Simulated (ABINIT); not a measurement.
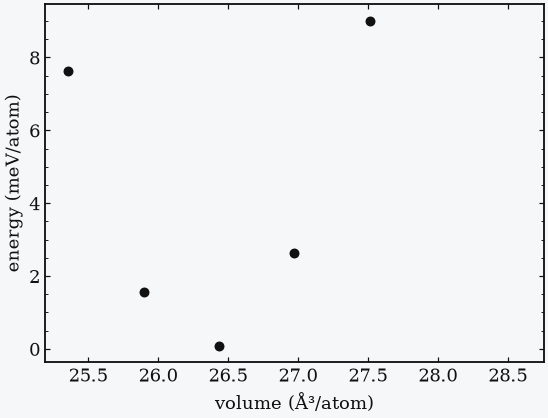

Plotted: energy against volume for BiS, space group R-3m (No. 166) (cell built by us, not taken from a database).

The given structure:
```xyz
2
Lattice="2.1093 1.2178 3.5005 -2.1093 1.2178 3.5005 0.0000 -2.4356 3.5005" Properties=species:S:1:pos:R:3 pbc="T T T"
Bi    0.0000    0.0000    0.0000
S     0.0000    0.0000    5.2507
```

Computed with ABINIT 10.8.3: plane-wave DFT, no spin polarisation; energies at scaled volumes of the given cell, shape and fractions fixed, counted from the fit's minimum, third-order Birch-Murnaghan fit. Level: PBE.

- k mesh: 8×8×8
- occupations: Fermi–Dirac
- smearing width: 0.05 eV
- potentials: JTH PAW PBE v2.0
- wave cutoff: 598.7 eV
- program settings: ecut fine grid 1197.3 eV

The points at volume 28.05 Å³/atom and 28.59 Å³/atom are left out of the plot. What values does the calculation give there?

```json
{"volume (Å³/atom)": "28.05", "energy (meV/atom)": "18.73"}
{"volume (Å³/atom)": "28.59", "energy (meV/atom)": "31.44"}
```

Caveats: pressures at fixed basis lie under the slope of the energies; spin-orbit coupling left out, heavy elements; shape and atomic fractions are frozen while scaling, which makes layered, chain and framework solids too stiff.

Cost: the PBE equation of state behind this (2 atoms in its input) needed 6.9 min (wall time) on one thread of Arm Neoverse V1. Launch command: `abinit run.abi > log 2>&1`. The host was shared, so the time is rough.
